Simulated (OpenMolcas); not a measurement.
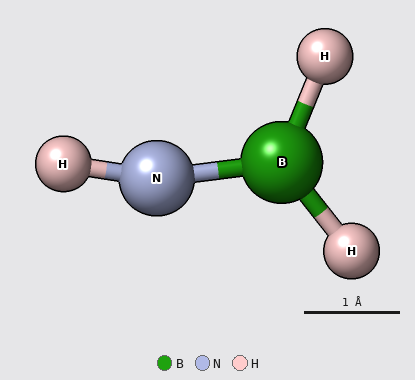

The input geometry (ball-and-stick view, seen at a tilt).

**BNH$_{3}$: single-point calculation (part 1 of 2)**

- system: BNH$_{3}$, multiplicity 2
- method: HF/ANO-RCC-VTZP, UHF, DKH2 (OpenMolcas 26.06)

The geometry comes from this level: PBE0-D4/def2-TZVP.

### Input
```
>>> EXPORT MOLCAS_PRINT=2
&GATEWAY
COORD=mol.xyz
BASIS=ANO-RCC-VTZP
GROUP=NoSym
RICD
&SEWARD
&SCF
UHF
SPIN=2
SCRAMBLE=0.25
PRORBITALS=1 1
```

### File mol.xyz
```
5

B     -0.310800    -0.370100    -0.091600
N      0.531200     0.655200    -0.019800
H     -0.414800    -1.107400     0.862500
H     -0.964100    -0.573100    -1.081900
H      1.208400     1.321700     0.289300
```

Run on 1 thread of Intel Xeon @ 2.50GHz (Skylake/Cascade Lake), 96 GiB of memory available, shared host.

Run as:
```bash
export MOLCAS_MEM=1860
pymolcas step1.input > step1.log
```

### Output
```
--- Start Module: gateway ---

                                              &GATEWAY

                       available to each process: 1.9 GB of memory, 1 thread

++    Symmetry information:
      ---------------------

                    Character Table for C1

                             E
                    a        1  x, y, xy, Rz, z, xz, Ry, yz, Rx, I
--

++    Basis set information:
      ----------------------

      Basis set label: B.ANO-RCC...4S3P2D1F.

      Electronic valence basis set:
      ------------------
      Associated Effective Charge   5.000000 au
      Associated Actual Charge      5.000000 au
      Nuclear Model: Point charge

      Shell  nPrim  nBasis  Cartesian Spherical Contaminant
         s      14       4        X
         p       9       3        X
         d       5       2                 X
         f       3       1                 X

      Basis set label: N.ANO-RCC...4S3P2D1F.

      Electronic valence basis set:
      ------------------
      Associated Effective Charge   7.000000 au
      Associated Actual Charge      7.000000 au
      Nuclear Model: Point charge

      Shell  nPrim  nBasis  Cartesian Spherical Contaminant
         s      14       4        X
         p       9       3        X
         d       4       2                 X
         f       3       1                 X

      Basis set label: H.ANO-RCC...3S2P1D.

      Electronic valence basis set:
      ------------------
      Associated Effective Charge   1.000000 au
      Associated Actual Charge      1.000000 au
      Nuclear Model: Point charge

      Shell  nPrim  nBasis  Cartesian Spherical Contaminant
         s       8       3        X
         p       4       2        X
         d       3       1                 X
--

++    Molecular structure info:
      -------------------------

                    ************************************************
                    **** Cartesian Coordinates / bohr, angstrom ****
                    ************************************************

     Center  Label                x              y              z                     x              y              z
        1      B1              -0.587327      -0.699388      -0.173099             -0.310800      -0.370100      -0.091600
        2      N2               1.003823       1.238149      -0.037417              0.531200       0.655200      -0.019800
        3      H3              -0.783858      -2.092683       1.629889             -0.414800      -1.107400       0.862500
        4      H4              -1.821885      -1.083002      -2.044495             -0.964100      -0.573100      -1.081900
        5      H5               2.283545       2.497651       0.546698              1.208400       1.321700       0.289300

                    ***************************************
                    *    InterNuclear Distances / bohr    *
                    ***************************************

               1 B1            2 N2            3 H3            4 H4            5 H5
    1 B1       0.000000
    2 N2       2.510819        0.000000
    3 H3       2.287064        4.131603        0.000000
    4 H4       2.274514        4.171418        3.949436        0.000000
    5 H5       4.356727        1.888181        5.626138        6.032405        0.000000

                    *******************************************
                    *    InterNuclear Distances / angstrom    *
                    *******************************************

               1 B1            2 N2            3 H3            4 H4            5 H5
    1 B1       0.000000
    2 N2       1.328668        0.000000
    3 H3       1.210262        2.186350        0.000000
    4 H4       1.203621        2.207419        2.089952        0.000000
    5 H5       2.305481        0.999182        2.977224        3.192211        0.000000

                    **************************************
                    *    Valence Bond Angles / degree    *
                    **************************************
                          Atom centers                 Phi
                      2 N2       1 B1       3 H3       118.81
                      2 N2       1 B1       4 H4       121.24
                      3 H3       1 B1       4 H4       119.95
                      1 B1       2 N2       5 H5       163.94

           ***************************************************************
           *              Valence Dihedral Angles / degree               *
           ***************************************************************
                    Atom centers                       Phi1     Phi2     Theta
           3 H3       1 B1       2 N2       5 H5        118.81   163.94    -0.15
           4 H4       1 B1       2 N2       5 H5        121.24   163.94   179.85
--

            Nuclear Potential Energy             27.14813580 au

--- Stop Module: gateway /rc=_RC_ALL_IS_WELL_ ---
--- Module gateway spent 1 second ---

--- Start Module: seward ---

                                              &SEWARD

                       available to each process: 1.9 GB of memory, 1 thread

               SEWARD will generate:
                  Multipole Moment integrals up to order  2
                  Kinetic Energy integrals
                  Nuclear Attraction integrals (point charge)
                  One-Electron Hamiltonian integrals
                  Velocity integrals
                  Relativistic Douglas-Kroll-Hess integrals:
                    - Parametrization         : EXP
                    - DKH order of Hamiltonian: 2
                    - DKH order of Properties : 0
                         - multipole moment operators
                         - electric potential operators
                         - contact operators
                  Orbital angular momentum around (  0.2592   0.3194  -0.0819 )
                  Velocity quadrupole around (  0.2592   0.3194  -0.0819 )
                  Atomic mean-field integrals
                  RI decomposed two-electron repulsion integrals stored Cholesky style
                   - acCD auxiliary basis
                   - CD Threshold:   1.00E-04

                   Integrals are discarded if absolute value <: 1.00E-14
                   Integral cutoff threshold is set to       <: 1.00E-16

            Nuclear Potential Energy             27.14813580 au

      Basis set specifications :
      Symmetry species         a
      Basis functions          102

--- Stop Module: seward /rc=_RC_ALL_IS_WELL_ ---
--- Module seward spent 3 seconds ---

--- Start Module: scf ---

                                                &SCF

                       available to each process: 1.9 GB of memory, 1 thread

++    Input section:
      --------------

      Header of the integral files:

      Cartesian coordinates in angstrom:
      -----------------------------------------------------
      No.  Label        X            Y            Z
      -----------------------------------------------------
       1   B1        -0.31080000  -0.37010000  -0.09160000
       2   N2         0.53120000   0.65520000  -0.01980000
       3   H3        -0.41480000  -1.10740000   0.86250000
       4   H4        -0.96410000  -0.57310000  -1.08190000
       5   H5         1.20840000   1.32170000   0.28930000
      -----------------------------------------------------
      Nuclear repulsion energy =   27.14813580
--

++    Orbital specifications:
      -----------------------

      Symmetry species               1
                                     a
      Frozen orbitals                0
      Occupied orbitals alpha        8
      Occupied orbitals beta         7
      Secondary orbitals alpha      94
      Secondary orbitals beta       95
      Deleted orbitals               0
      Total number of orbitals     102
      Number of basis functions    102
--

      Molecular charge                           0.000

++    Optimization specifications:
      ----------------------------

      SCF Algorithm: LK-RI/DF USCF
      LK screening threshold:                     4.50E-02
      Local-Exchange (LK) algorithm.
       - the density matrix is decomposed
      The actual AO density is used
      Number of density matrices in core                 5
      Maximum number of NDDO SCF iterations            400
      Maximum number of HF SCF iterations              400
      Threshold for SCF energy change             1.00E-09
      Threshold for density matrix                1.00E-04
      Threshold for Fock matrix                   1.50E-04
      Threshold for linear dependence             1.00E-09
      Threshold at which DIIS is turned on        1.50E-01
      Maximum depth in the DIIS procedure                5
      Maximum depth in the BFGS Hessian update          30
      Threshold at which QNR/C2DIIS is turned on  7.50E-02
      Threshold for Norm(delta) (QNR/C2DIIS)      1.00E-03
      All orbitals punched on: UHFORB
--

      Input vectors read from INPORB
      Orbital file label: *Guess orbitals
      Start orbitals are scrambled in order to introduce symmetry breaking

++ Convergence information
                               UHF SCF        iterations: Energy and convergence statistics

Iter     Tot. SCF        One-elec.       Two-elec.     Energy      Max Dij or  Max Fij      DNorm      TNorm      AccCon     Time
         Energy          Energy          Energy        Change      Delta Norm                                                in Sec.
   1   -80.646054390  -161.968745597    54.174555407   0.00E+00    4.75E-01*   1.40E-01*    4.89E+00   6.84E+01   None         0.
   2   -71.922745637  -140.867023555    41.796142118   8.72E+00*   4.23E-01*   4.69E-01*    2.75E+02   6.10E+01   EDIIS        0.
   3   -80.858543695  -161.816294060    53.809614565  -8.94E+00*   2.21E-01*   7.75E-02*    4.77E+00   6.86E+01   EDIIS        0.
   4   -80.894686538  -162.861868817    54.819046479  -3.61E-02*   1.86E-01*   6.04E-02*    4.73E+00   6.90E+01   EDIIS        0.
   5   -80.907053889  -162.071172393    54.015982704  -1.24E-02*   8.26E-02*   2.57E-02*    4.73E+00   6.87E+01   EDIIS        0.
   6   -80.911723914  -162.570457711    54.510597998  -4.67E-03*   4.89E-02*   1.06E-02*    4.73E+00   6.89E+01   c2DIIS       0.
   7   -80.913505165  -162.372956090    54.311315125  -1.78E-03*   4.02E-02*   7.70E-03*    4.73E+00   6.88E+01   QNRc2DIIS    0.
   8   -80.913952688  -162.386589158    54.324500670  -4.48E-04*   7.65E-02*   4.94E-03*    4.73E+00   6.88E+01   QNRc2DIIS    0.
   9   -80.914276780  -162.365262507    54.302849928  -3.24E-04*   8.94E-03*   1.33E-03*    4.73E+00   6.88E+01   QNRc2DIIS    0.
  10   -80.914300570  -162.380976485    54.318540114  -2.38E-05*   2.47E-02*   1.13E-03*    4.73E+00   6.88E+01   QNRc2DIIS    0.
  11   -80.914330951  -162.378119573    54.315652822  -3.04E-05*   1.00E-02*   6.62E-04*    4.73E+00   6.88E+01   QNRc2DIIS    0.
  12   -80.914337499  -162.376195810    54.313722511  -6.55E-06*   1.62E-02*   4.65E-04*    4.73E+00   6.88E+01   QNRc2DIIS    0.
  13   -80.914345834  -162.376585707    54.314104073  -8.33E-06*   3.49E-03*   2.55E-04*    4.73E+00   6.88E+01   QNRc2DIIS    0.
  14   -80.914346790  -162.376196324    54.313713734  -9.57E-07*   3.68E-03*   1.39E-04     4.73E+00   6.88E+01   QNRc2DIIS    0.
  15   -80.914347387  -162.376648851    54.314165664  -5.96E-07*   6.34E-04    4.88E-05     4.73E+00   6.88E+01   QNRc2DIIS    0.
  16   -80.914347449  -162.376465064    54.313981815  -6.23E-08*   7.80E-04    3.19E-05     4.73E+00   6.88E+01   QNRc2DIIS    0.
  17   -80.914347497  -162.376448848    54.313965552  -4.77E-08*   1.25E-04    8.02E-06     4.73E+00   6.88E+01   QNRc2DIIS    0.
  18   -80.914347499  -162.376432558    54.313949259  -2.03E-09*   3.67E-05    2.56E-06     4.73E+00   6.88E+01   QNRc2DIIS    0.
  19   -80.914347499  -162.376442052    54.313958753  -1.91E-10    5.41E-06    4.68E-07     4.73E+00   6.88E+01   QNRc2DIIS    0.

       Convergence after  19 Iterations
--

 *****************************************************************************************************************************
 *                                             SCF/KS-DFT Program, Final results                                             *
 *                                                       Final Results                                                       *
 *****************************************************************************************************************************
```

The OpenMolcas run behind this (5 atoms in its input) took 10 s on one thread of Intel Xeon Platinum 8259CL (Skylake/Cascade Lake). The machine was shared, so the time is rough.
